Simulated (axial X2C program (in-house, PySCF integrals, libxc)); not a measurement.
Relativistic diatomic calculation, with input and output: SeNa⁻

System: SeNa⁻, single determinant with Ω = 2 (not the lowest found).
Method: PBE0, two-component X2C with atomic mean-field Coulomb and Gaunt terms, Se dyall-acv3z, Na dyall-av3z (cores contracted) (axial X2C program (in-house, PySCF integrals, libxc)).

**Input**
```
{"zs": [34, 11], "q": -1, "bas": ["dyall-acv3z", "dyall-av3z"], "levels": ["PBE0", "HF", "BLYP"], "cc": true, "r0": 2.67, "thr": -1.0, "nmax": 90, "npts": 10, "nst": 2, "ntry": 6}
```

The line is the task of a batch: nuclear charges, charge, bases, the levels to run, a first guess of the distance and further settings. This report covers PBE0 with spin-orbit coupling. The log is that of the reference distance 2.528 Å, started from orbitals converged before.

Hardware: 1 thread of Arm Neoverse V1, 24 GiB of memory available, shared host.

Launched within a batch (the task file carries these settings):
```bash
python <driver script> task.json out
```

**Log**
```
two-component X2C + atomic mean field  PBE0
basis functions 194  fitting functions 1027  grid points 5084
iter        total energy     max residual
   1      -2591.287601328     6.86e-05
   2      -2591.287601337     9.35e-06
converged
one-electron -3771.44484514  Coulomb 1205.63711871  exact exchange -25.24999126  xc functional -77.60762958  nuclear repulsion 78.28808421  atomic mean-field constant -0.91033827
```

**The points of the curve**

```tsv
R (Å)	E (hartree)	dipole (D; origin at the first atom, positive when the second is positive)	highest filled (eV)	lowest empty (eV)
2.199	−2591.258876	−11.46	0.47	0.19
2.300	−2591.272396	−11.27	0.45	0.30
2.376	−2591.279364	−11.11	0.44	0.38
2.452	−2591.284279	−10.93	0.42	0.45
2.528	−2591.287601	−10.74	0.40	0.53
2.616	−2591.289887	−10.50	0.37	0.61
2.705	−2591.290945	−10.26	0.34	0.68
2.819	−2591.290968	−9.94	0.30	0.78
2.958	−2591.289698	−9.55	0.24	0.88
```

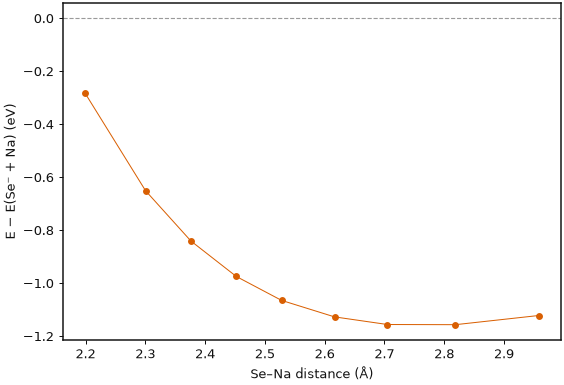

**Figure 1.** Energy at 9 bond lengths, for one set of occupations held fixed; the line joins the points. A polynomial of degree 4 through 6 points gives rₑ = 2.763 Å, ωₑ = 196.9 cm⁻¹, ωₑxₑ = 1.2 cm⁻¹ and Bₑ = 0.1237 cm⁻¹. The minimum lies 1.16 eV below Se⁻ + Na, each computed as one determinant at the same level.

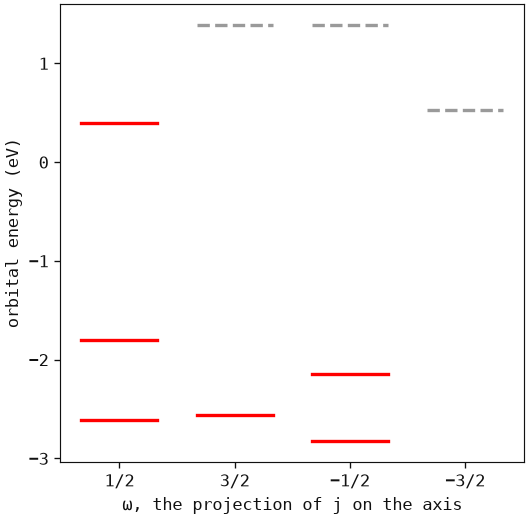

**Figure 2.** Orbital energies near the frontier at 2.53 Å, filled (solid) and empty (dashed). The highest filled spinor (1/2; 65 % Na s, 27 % Na p) lies at 0.40 eV, the lowest empty one (−3/2; 87 % Se p, 7 % Na p) at 0.53 eV. A filled level above zero is held only by the finite basis .

**Summary**

- outcome: converged; a filled level lies above zero
- bond length rₑ: 2.763 Å
- ωₑ: 196.9 cm⁻¹
- energy at the minimum: −2591.29111 hartree
- depth below the fragments: 1.16 eV
- wall time: 21 s
- peak memory: 0.56 GiB

**Remarks**

The highest filled level (PBE0, up to 0.47 eV) lies above zero. That is common for anions, where the functional's self-interaction leaves the outer electrons unbound; only the finite basis holds them, so such levels depend on it. To bear in mind: 9 of the 10 points asked for were kept; at some distances an empty level lies below a filled one, since the occupations are held fixed.
